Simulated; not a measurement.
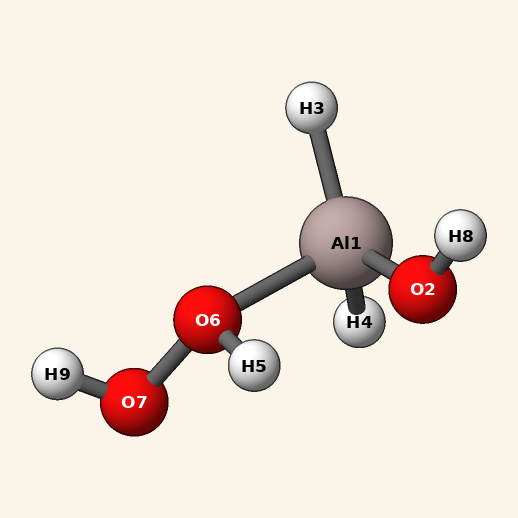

The questions are on Mulliken charges. The geometry was computed by an optimisation with PBE0-D4/def2-TZVP. Level of theory: RKS PBE0-D4/def2-TZVP.

List the Mulliken charges.

```json
{"atom": "Al1", "value (e)": "0.41"}
{"atom": "O2", "value (e)": "−0.64"}
{"atom": "H3", "value (e)": "−0.15"}
{"atom": "H4", "value (e)": "−0.14"}
{"atom": "H5", "value (e)": "0.38"}
{"atom": "O6", "value (e)": "−0.24"}
{"atom": "O7", "value (e)": "−0.28"}
{"atom": "H8", "value (e)": "0.31"}
{"atom": "H9", "value (e)": "0.35"}
```

Mulliken values depend strongly on the basis set and can even reverse the polarity of a bond.

Cost: the PBE0-D4/def2-TZVP run behind this (9 atoms in its input) took 70 s of wall time on 4 threads of Intel Xeon at 2.5 GHz. The host was shared, so the time is rough. The program was a development build.
